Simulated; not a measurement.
# Simulated scanning tunnelling microscopy of Nb(321)

Constant-current images of Nb(321), simulated with PBE-D3(BJ), 22 × 10 k-points in the plane, at a sample bias of −0.7 V and +0.7 V. Heights count from the topmost atom.

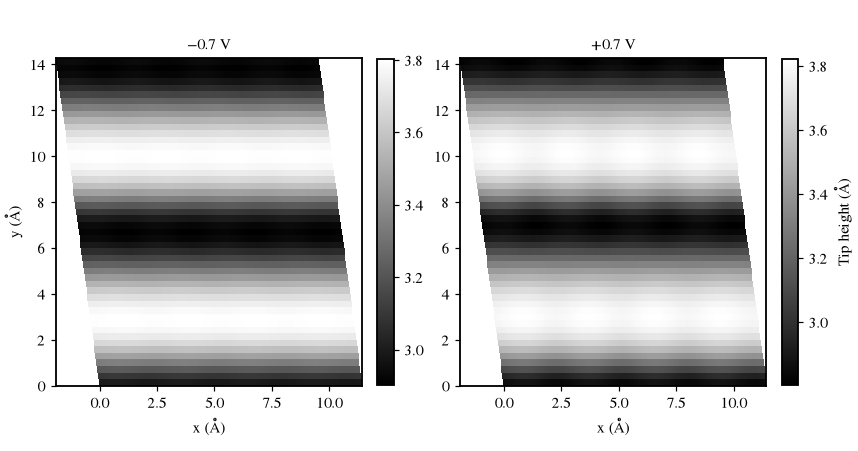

At −0.7 V, where electrons tunnel out of filled states of the sample, the tip stands highest along rows of Nb atoms, the edges of this face's steps, and its height varies by 0.90 Å. At +0.7 V, where electrons tunnel into empty states of the sample, the tip stands highest along rows of Nb atoms, the edges of this face's steps, and its height varies by 1.02 Å. Both polarities show the maximum at the same kind of site. The images rest on the density of states at the tip's centre (Tersoff–Hamann), without a real tip's shape or forces.

The run (SCF and DOS, PBE-D3(BJ), Nb, 11 atoms, k-mesh 22×10×1, cutoff 420 eV) took 3 min on 4 threads of Intel Xeon Platinum 8375C at 2.90GHz (Ice Lake), shared host.
